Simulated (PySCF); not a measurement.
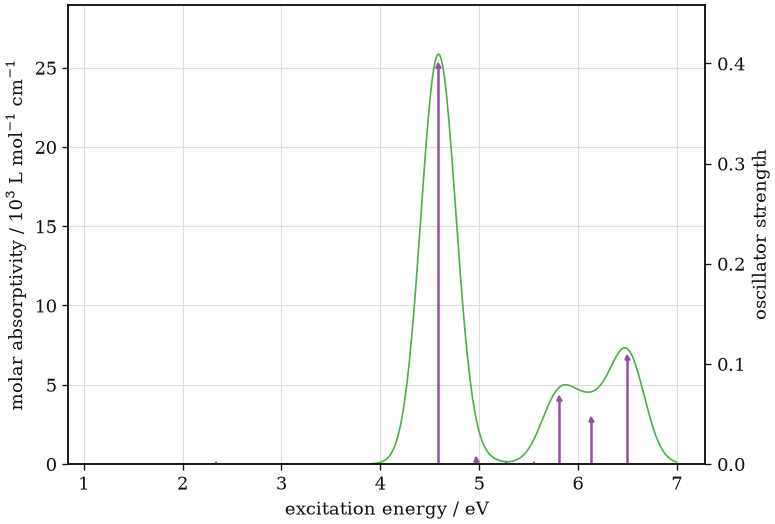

Vertical TDDFT excitations, CAM-B3LYP/def2-SVPD with PySCF, at a GFN2-xTB geometry (no frequency check), gas phase. Only the first 8 singlet excitations are included; each is broadened by a Gaussian of 1/e half-width 0.25 eV. Sticks give oscillator strengths (right axis).

Which molecule gives this spectrum?
A. C₆H₅BF₂O, SMILES Oc1ccccc1B(F)F
B. C₄H₈SSi₂, SMILES [SiH3]C1=C([SiH3])C(=S)C1
C. C₅H₁₀BFS, SMILES C=CBSC(C)(C)F

Answer. B. Its lowest singlet lies at 2.34 eV (f = 0.000) and the brightest of those computed is S2 at 4.59 eV (270 nm), f = 0.399, mainly HOMO−1 → LUMO (92 %).

Known limits of this run: the tight-binding geometry is rougher than a DFT one and adds to the error; core orbitals are frozen in the response.

Timing: 3 timed runs behind this (TDDFT CAM-B3LYP/def2-SVPD; inputs of 15 to 18 atoms) needed 96 s to 2.3 min of wall time each, on one thread of Arm Neoverse V1. The hosts were shared, so the times are rough.
